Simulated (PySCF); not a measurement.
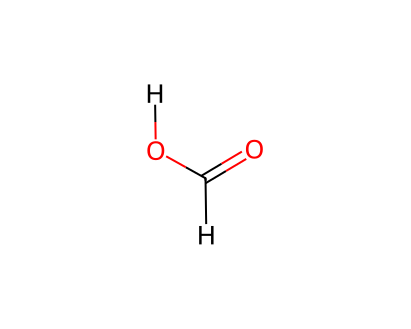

Simulated data, not a measurement (program: PySCF).

### Transcribe the drawing into SMILES.

O=CO

### Give the formula, hydrogens included.

CH2O2.

### An optimisation with PBE0-D3(BJ)/def2-SVP gave a structure of which point group?

Cs.

Run time: the PBE0-D3(BJ)/def2-SVP geometry optimisation behind this (5 atoms in its input) needed 4.7 s on one thread (processor not recorded).
